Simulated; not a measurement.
# Geometry relaxation of Ra$_{2}$As (part 1 of 2)

Ra$_{2}$As (P-3m1, 3 atoms in the cell), computed with DFT PBEsol, scalar-relativistic, plane waves, PAW, no spin polarisation.

The structure was built on a prototype by a generator; it need not be a known phase.

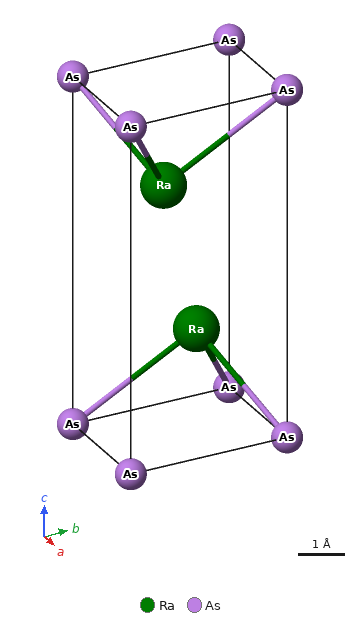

*The structure as given in the input (ball-and-stick view of the cell of the calculation, seen slightly off an axis).*

Near neighbours in the crystal (not all of them lie inside the picture): Ra has 3 As at 3.42 Å; As has 6 Ra at 3.42 Å.

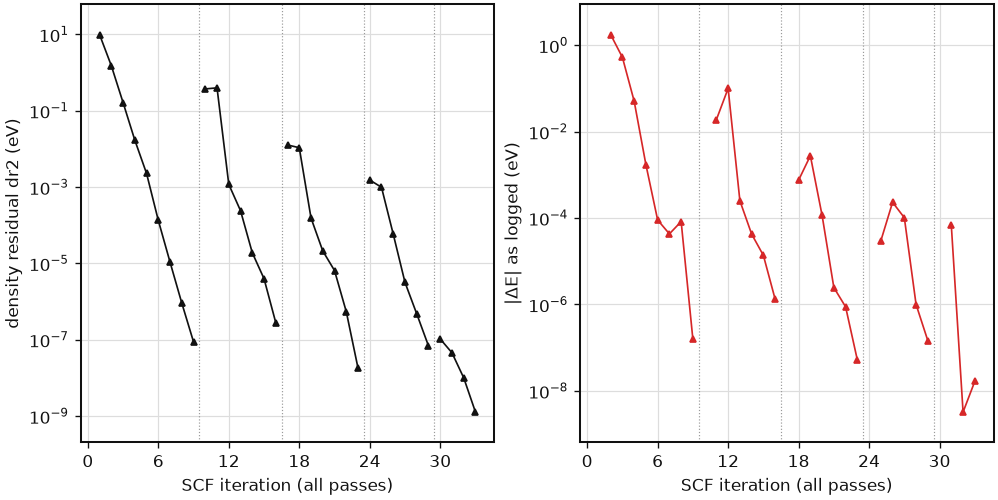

*Convergence of the self-consistent field: density residual dr2 and size of the energy change against the SCF iteration. The dotted lines part the SCF passes of the relaxation: geometry steps, rejected trials and re-solves on a re-selected basis.*

The 5 passes take 4 to 9 iterations each, 33 in all.

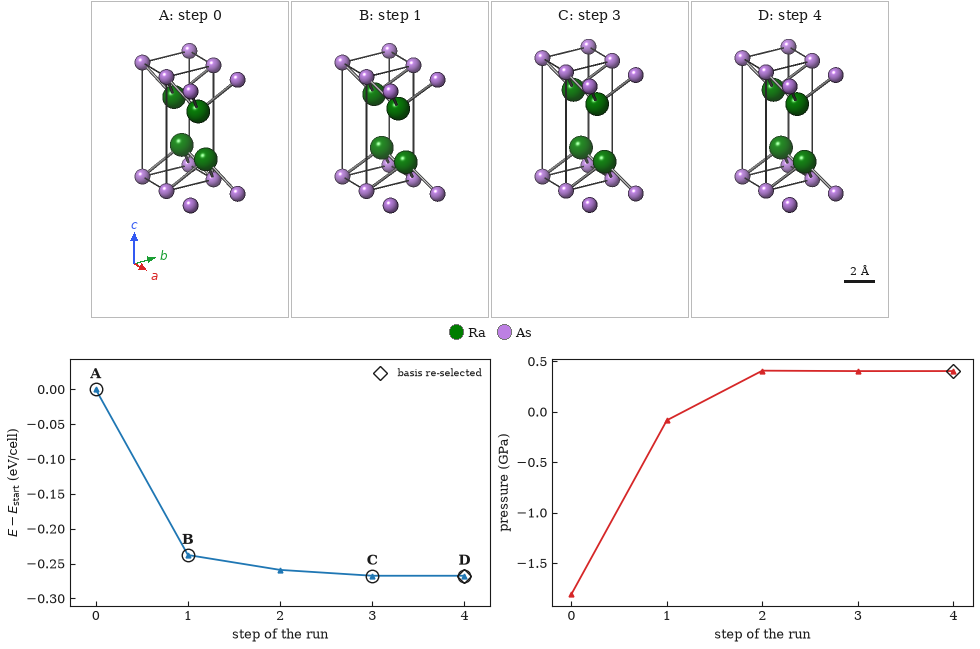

*Frames of the relaxation (ball-and-stick view of the cell of the calculation, repeated 2 × 1 × 1, seen slightly off an axis) above the curves, on which the letters mark them (the first geometry is step 0 here and step 1 in the log).*

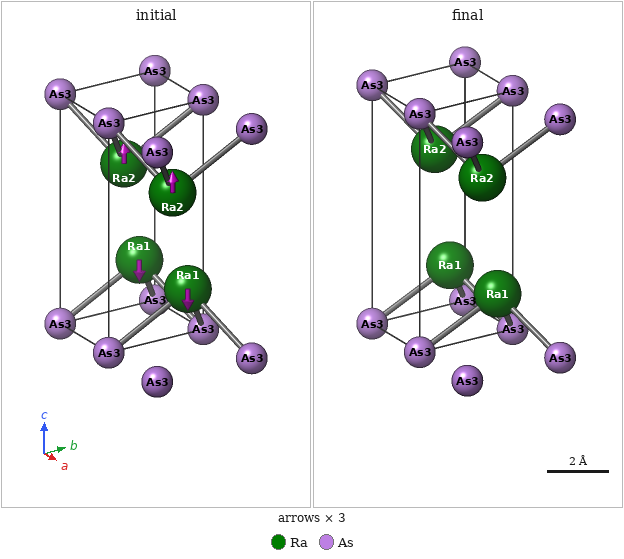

*Before (left) and after (right) the relaxation, at one scale (ball-and-stick view of the cell of the calculation, repeated 2 × 1 × 1, seen slightly off an axis). The pink arrows give the displacements (without the part carried along by the change of the cell), magnified 3 times.*

The largest moves relative to the cell, 0.26 Å, are those of Ra1 and Ra2. As stays in place. The drawn cell changes at constant volume: a = b 4.841 → 4.750 Å (−1.9 %), c 7.810 → 8.114 Å (+3.9 %). Distances before and after: Ra1–As3 3.419 → 3.275 Å. Among the angles that change: Ra1–As3–Ra1 90.2° → 93.0°, Ra1–As3–Ra2 89.8° → 87.0°, As3–Ra1–As3 90.2° → 93.0°. The space group stays P-3m1 (No. 164). The energy falls by 0.267 eV per cell of the calculation in 3 geometry steps. The largest force component goes from 1 to 0.035 eV/Å. Pressure: −1.81 GPa at the start and 0.40 GPa at the end. A last SCF at the same geometry on a re-selected plane-wave basis shifts the energy by next to nothing (0.0 meV per cell of the calculation). (Atoms are counted from 1 in the order of the input.)

The input that produced these results follows, with the program's output.

**Input**
```yaml
crystal:
  lattice:
    - [4.8414856494, 0.0, 0.0]
    - [-2.4207428247, 4.1928495645, 0.0]
    - [0.0, 0.0, 7.8103211891]
  atoms:
    - { symbol: Ra, position: [0.3333333333, 0.6666666667, 0.252] }
    - { symbol: Ra, position: [0.6666666667, 0.3333333333, 0.748] }
    - { symbol: As, position: [0.0, 0.0, 0.0] }
basis:
  ecutwfc: 600
  ecutrho_ratio: 5
kpoints:
  mp_grid: { grid: [4, 4, 4] }
hamiltonian:
  xc: pbesol
scf:
  occupations: { method: gaussian, width: 0.05 }
output:
  forces: true
  stress: true
  eigenvalues: true
relax:
  f_tol: 0.04
  max_steps: 40
  cell: { stress_tol: 0.4, fix: [volume] }
```

Launch command:
```bash
dft run input.yaml --threads 4 --pin off --max-ram 4096MiB --backend cpu --events-out ev --progress --plain --runs-dir out
```

**Output**
```
Engine: dft, aarch64-unknown-linux-gnu
Pseudopotentials: kind: paw
Pseudopotential: Ra, paw, valence charge 20, recommended cutoff 540 eV (normal), Ra.paw
Pseudopotential: As, paw, valence charge 15, recommended cutoff 420 eV (normal), As.paw
Functional definition: PBEsol
  exchange = pbesol_x
  correlation = pbesol_c
Crystal: 3 atoms, lattice volume = 158.547 Å³
Basis set: ecut = 600 eV, 5299 PW (Γ), exchange–correlation on 90×90×144 points (8 copies of the dense FFT grid, shifted against one another)
Bands: 33, of which v1, the nominal top of the filled ones, is band 28 counted from 1 (27 counted from 0)
Symmetry: 12 space group operations
Space group: P-3m1 (ITA 164), of the structure as read, at distance tolerance 5.4e-5 Å
k-points: 13 of 64
Non-local potential: Ra, projectors of the file, l = 0: 3, l = 1: 3, l = 2: 3, l = 3: 3
Non-local potential: As, projectors of the file, l = 0: 2, l = 1: 2, l = 2: 3, l = 3: 1
PAW form: soft (Blöchl's): semilocal exchange-correlation on the pseudo side does not see the compensation charge
PAW frozen core: Ra, regenerated for the run's functional, and the local potential with it (the file was generated under x = pbe(κ = 0.804, μ = 0.2195149727645171), c = pbe(β = 0.06672455060314922))
PAW frozen core: As, regenerated for the run's functional, and the local potential with it (the file was generated under x = pbe(κ = 0.804, μ = 0.2195149727645171), c = pbe(β = 0.06672455060314922))
PAW one-centre angular grid: Ra, 590 points (default); XC on 64 Gauss nodes
PAW one-centre angular grid: As, 590 points (default); XC on 64 Gauss nodes
Initial density: superposition of atomic densities (chi_scale 0.1, normalization cell, long waves kept (reshape's long-wave potential 0.15 eV rms))
Initial wavefunctions: pseudopotential atomic-orbital guess
Functional: x = pbesol(κ = 0.804, μ = 0.12345679012345678), c = pbesol(β = 0.046)
SCF iter   1: F=—  HF=-35188.028783 eV  |F-HF|=—  |Δ(HF+E_count)|=         —  Δρ=4.35e-2  dr2=9.83e0  ethr=3.10e-3  ⟨swp⟩=10.6  Hψ=2214  notcnv=0
preconditioner: auto → Kerker (q_TF=auto, 2.287 Å⁻¹)  [metal: Δε(μ)=0.028 eV  Ē_g=10.118 eV  σ=0.050 eV  W_gap=0.30  n_scr=34 (ndim 8)  ℏωp=13.5 eV  f_vac=0.001  D(μ)=5.80/eV (n_scr^D=36)]
SCF iter   2: F=—  HF=-35186.281536 eV  |F-HF|=—  |Δ(HF+E_count)|=    1.75e0  Δρ=2.05e-2  dr2=1.51e0  ethr=3.10e-3  ⟨swp⟩=3.0  Hψ=882  notcnv=0  defer=11
preconditioner: auto → Resta (q_TF=auto, 2.287 Å⁻¹)  ε∞=2.8  [insulator: Δε(μ)=0.080 eV  Ē_g=10.185 eV  σ=0.050 eV  W_gap=0.73  n_scr=34 (ndim 8)  ℏωp=13.5 eV  f_vac=0.000  D(μ)=2.84/eV (n_scr^D=22)  ε∞_Penn≈2.8]
SCF iter   3: F=—  HF=-35185.760517 eV  |F-HF|=—  |Δ(HF+E_count)|=   5.21e-1  Δρ=7.90e-3  dr2=1.63e-1  ethr=2.74e-3  ⟨swp⟩=3.0  Hψ=872  notcnv=0  defer=12
SCF iter   4: F=—  HF=-35185.710000 eV  |F-HF|=—  |Δ(HF+E_count)|=   5.05e-2  Δρ=2.09e-3  dr2=1.69e-2  ethr=2.96e-4  ⟨swp⟩=3.0  Hψ=757  notcnv=0  defer=12
SCF iter   5: F=—  HF=-35185.708294 eV  |F-HF|=—  |Δ(HF+E_count)|=   1.71e-3  Δρ=7.37e-4  dr2=2.26e-3  ethr=3.07e-5  ⟨swp⟩=2.2  Hψ=706  notcnv=0  defer=12
SCF iter   6: F=—  HF=-35185.708204 eV  |F-HF|=—  |Δ(HF+E_count)|=   8.95e-5  Δρ=2.51e-4  dr2=1.33e-4  ethr=4.11e-6  ⟨swp⟩=2.0  Hψ=645  notcnv=0  defer=12
SCF iter   7: F=—  HF=-35185.708247 eV  |F-HF|=—  |Δ(HF+E_count)|=   4.27e-5  Δρ=8.02e-5  dr2=1.07e-5  ethr=2.42e-7  ⟨swp⟩=2.6  Hψ=760  notcnv=0  defer=12
SCF iter   8: F=—  HF=-35185.708329 eV  |F-HF|=—  |Δ(HF+E_count)|=   8.23e-5  Δρ=1.74e-5  dr2=9.05e-7  ethr=1.94e-8  ⟨swp⟩=2.0  Hψ=785  notcnv=0  defer=12
SCF iter   9: F=-35185.708329 eV  HF=-35185.708329 eV  |F-HF|=3.96e-8  |Δ(HF+E_count)|=   1.54e-7  Δρ=5.78e-6  dr2=8.70e-8  ethr=1.82e-10  ⟨swp⟩=13.5  Hψ=2527  notcnv=0
SCF 1 converged in 9 iterations: F = -35185.708329 eV  dr2 = 8.70e-8
  greatest PAW one-centre occupation: 0.999 electrons in one spin orbital (limit 2), on the As atom at site 2 (counted from 0), in its partial waves of l = 2
relax step   1: F+E_penalty+E_count = -35185.70832934 eV  Δ(F+E_penalty+E_count) = +0.000e0 eV  max|allowed force component| = 9.982e-1 eV/Å  Δτ_max = 0.0000 Å  P = -1.810 GPa  Ω = 158.547 Å³  fix = [volume]  reactions: volume -1.810 GPa  (9 SCF iters, dr2 threshold 1.00e-7 eV, accepted)
Initial density: handed on by an earlier stage of this run
Initial wavefunctions: those handed on with the density
iter 1 solved again at ethr=6.70e-4 eV; its pass at ethr=3.10e-3 eV (dr2=3.69e-1 eV) is discarded
SCF iter   1: F=—  HF=-35186.026438 eV  |F-HF|=—  |Δ(HF+E_count)|=         —  Δρ=9.16e-3  dr2=3.71e-1  ethr=6.70e-4  ⟨swp⟩=1.0  Hψ=2397  notcnv=0
preconditioner: auto → LDOS  [insulator: Δε(μ)=0.134 eV  Ē_g=10.327 eV  σ=0.050 eV  W_gap=0.72  n_scr=34 (ndim 8)  ℏωp=13.5 eV  f_vac=0.035  D(μ)=1.43/eV (n_scr^D=2)  ε∞_Penn≈2.7  β→1.0]
SCF iter   2: F=—  HF=-35186.045256 eV  |F-HF|=—  |Δ(HF+E_count)|=   1.88e-2  Δρ=9.47e-3  dr2=3.96e-1  ethr=6.70e-4  ⟨swp⟩=4.3  Hψ=1022  notcnv=0  defer=1
SCF iter   3: F=—  HF=-35185.945668 eV  |F-HF|=—  |Δ(HF+E_count)|=   9.96e-2  Δρ=1.13e-3  dr2=1.17e-3  ethr=6.70e-4  ⟨swp⟩=4.0  Hψ=993  notcnv=0  defer=12
SCF iter   4: F=—  HF=-35185.945919 eV  |F-HF|=—  |Δ(HF+E_count)|=   2.50e-4  Δρ=3.61e-4  dr2=2.39e-4  ethr=2.13e-6  ⟨swp⟩=2.0  Hψ=785  notcnv=0  defer=12
SCF iter   5: F=—  HF=-35185.945961 eV  |F-HF|=—  |Δ(HF+E_count)|=   4.23e-5  Δρ=9.57e-5  dr2=1.89e-5  ethr=4.35e-7  ⟨swp⟩=2.0  Hψ=731  notcnv=0  defer=12
SCF iter   6: F=—  HF=-35185.945975 eV  |F-HF|=—  |Δ(HF+E_count)|=   1.36e-5  Δρ=3.23e-5  dr2=3.95e-6  ethr=3.44e-8  ⟨swp⟩=2.0  Hψ=651  notcnv=0  defer=12
SCF iter   7: F=-35185.945976 eV  HF=-35185.945976 eV  |F-HF|=1.15e-7  |Δ(HF+E_count)|=   1.32e-6  Δρ=8.90e-6  dr2=2.78e-7  ethr=5.45e-10  ⟨swp⟩=10.3  Hψ=2192  notcnv=0
SCF 2 converged in 7 iterations: F = -35185.945976 eV  dr2 = 2.78e-7
relax step   2: F+E_penalty+E_count = -35185.94597581 eV  Δ(F+E_penalty+E_count) = -2.376e-1 eV  max|allowed force component| = 1.295e-1 eV/Å  Δτ_max = 0.1961 Å  P = -0.084 GPa  Ω = 158.547 Å³  energy of the carried Pulay correction = -1.810e-19 eV  fix = [volume]  reactions: volume -0.084 GPa  (7 SCF iters, dr2 threshold 3.00e-7 eV, accepted)
iter 1 solved again at ethr=2.15e-5 eV; its pass at ethr=3.10e-3 eV (dr2=1.19e-2 eV) is discarded
SCF iter   1: F=—  HF=-35185.969209 eV  |F-HF|=—  |Δ(HF+E_count)|=         —  Δρ=2.40e-3  dr2=1.26e-2  ethr=2.15e-5  ⟨swp⟩=2.2  Hψ=2771  notcnv=0
preconditioner: auto → LDOS  [insulator: Δε(μ)=0.111 eV  Ē_g=10.219 eV  σ=0.050 eV  W_gap=0.72  n_scr=34 (ndim 8)  ℏωp=13.5 eV  f_vac=0.062  D(μ)=1.63/eV (n_scr^D=2)  ε∞_Penn≈2.7  β→1.0]
SCF iter   2: F=—  HF=-35185.969958 eV  |F-HF|=—  |Δ(HF+E_count)|=   7.49e-4  Δρ=1.67e-3  dr2=1.07e-2  ethr=2.15e-5  ⟨swp⟩=3.0  Hψ=911  notcnv=0
SCF iter   3: F=—  HF=-35185.967211 eV  |F-HF|=—  |Δ(HF+E_count)|=   2.75e-3  Δρ=3.01e-4  dr2=1.54e-4  ethr=1.95e-5  ⟨swp⟩=2.0  Hψ=746  notcnv=0
SCF iter   4: F=—  HF=-35185.967325 eV  |F-HF|=—  |Δ(HF+E_count)|=   1.14e-4  Δρ=7.66e-5  dr2=2.11e-5  ethr=2.80e-7  ⟨swp⟩=2.0  Hψ=668  notcnv=0
SCF iter   5: F=—  HF=-35185.967328 eV  |F-HF|=—  |Δ(HF+E_count)|=   2.44e-6  Δρ=4.65e-5  dr2=6.47e-6  ethr=3.83e-8  ⟨swp⟩=2.2  Hψ=742  notcnv=0
SCF iter   6: F=—  HF=-35185.967327 eV  |F-HF|=—  |Δ(HF+E_count)|=   8.75e-7  Δρ=1.30e-5  dr2=5.42e-7  ethr=1.18e-8  ⟨swp⟩=2.0  Hψ=735  notcnv=0
SCF iter   7: F=-35185.967327 eV  HF=-35185.967327 eV  |F-HF|=1.92e-9  |Δ(HF+E_count)|=   5.16e-8  Δρ=2.90e-6  dr2=1.80e-8  ethr=5.45e-10  ⟨swp⟩=7.6  Hψ=1778  notcnv=0
SCF 3 converged in 7 iterations: F = -35185.967327 eV  dr2 = 1.80e-8
```

The PBEsol fixed-volume relaxation behind this (3 atoms in its input) needed 14 s (wall time) on 4 threads of Arm Neoverse V1, with a peak memory of 0.9 GiB. The host was shared with other jobs. The program was a development build.
